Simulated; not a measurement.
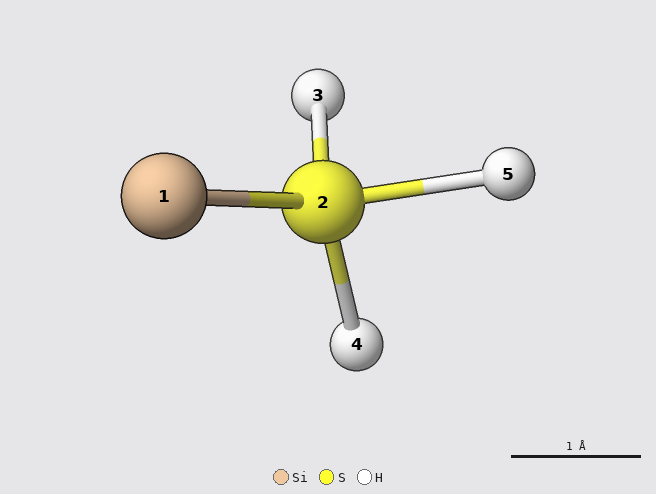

State: charge −1, singlet. The computed structure is the end point of a PBE0-D4/def2-TZVPD optimisation. No frequency run is at hand to confirm it as a minimum.

Which bond is the longest?

Answer. Si1–S2, 2.015 Å.

Cost: the PBE0-D4/def2-TZVPD run behind this (5 atoms in its input) took 11 s of wall time on 2 threads of Arm Neoverse V1. The host was shared, so the time is rough. The program was a development build.
